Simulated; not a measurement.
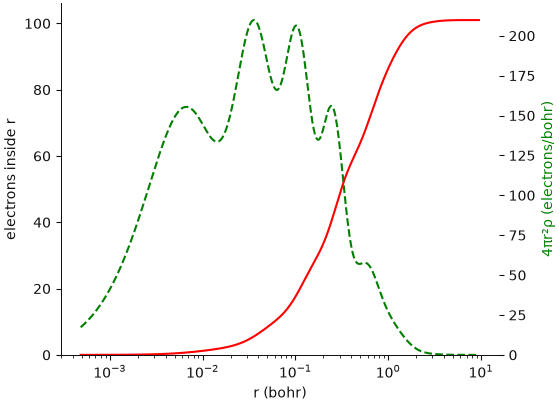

The lawrencium ion Lr²⁺ in the configuration [Rn] 5f14 7s1 (both spins equally filled). Level of theory: scalar-relativistic Kohn-Sham, PBE, spin-polarised, spherical densities, finite nucleus. Computed with the in-house radial solver.

```
Z 103
configuration [Hg] 5f14 7s0.5 7s0.5 6p3 6p3
relativity scalar-relativistic
functional pbe,pbe
spin polarised
nucleus finite rms 5.9465 fm
c 137.035999084
```

The run was one of a batch (task.json lists them), launched with:
```bash
python run_ks.py task.json out
```

The plot shows the number of electrons inside radius r (solid) and the radial density 4πr²ρ (dashed).

Read the plot.

The count levels off at 101 electrons. Half of them lie within 0.317 bohr, 90 % within 1.20 bohr and 99 % within 2.54 bohr. The radial density has minima at 0.0143, 0.0629, 0.177 and 0.488 bohr, where the count stands at 1.8, 10.6, 30.4 and 63.3; these part the shells that the density resolves.

The run behind this needed 0.34 s (wall time) on one thread of Arm Neoverse V2. The host was shared, so the time is rough.
